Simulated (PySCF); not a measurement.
System: GaNH₅F, SMILES [NH3+][GaH2-][F], singlet.

Simulated rotational absorption lines between 5 and 60 GHz at 20 K: rigid rotor with the equilibrium constants and dipole of one optimised conformer (PBE0-D3(BJ)/def2-SVP, PySCF), commonest isotopes; no centrifugal distortion, hyperfine structure, internal rotation or nuclear-spin weights; lines within 1 MHz of each other are summed. Lines of different type are drawn apart.

Question: What are the rotational constants, and what kind of rotor is it?

Answer: Rotational constants A, B, C = 9.609, 6.209, 4.098 GHz; Ray's κ = −0.23, an asymmetric top on the prolate side.

Question: Which dipole components drive the lines?

Answer:
|μa|, |μb|, |μc| = 5.65, 0.50, 0.00 D; a-type lines carry 100 % of the intensity in this range.

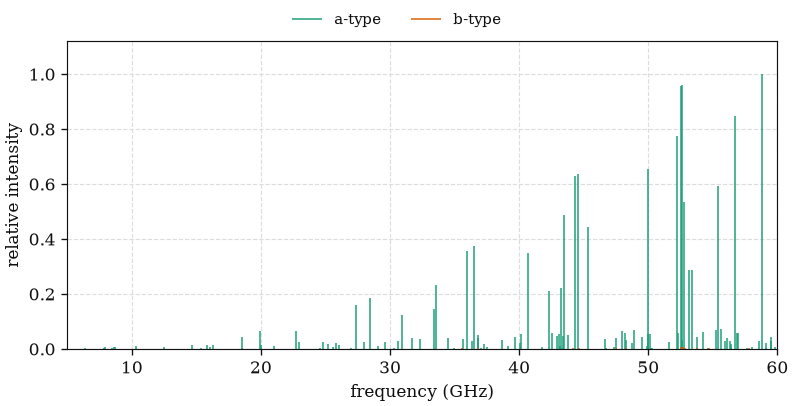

Note: coarse grid, loose stop and no frequency check, small forces are noise and the end may be a saddle.

Timing: the PBE0-D3(BJ)/def2-SVP geometry optimisation behind this (8 atoms in its input) needed 15 s of wall time on one thread of Arm Neoverse V2, with a peak memory of 0.36 GiB. The host was shared, so the time is rough.
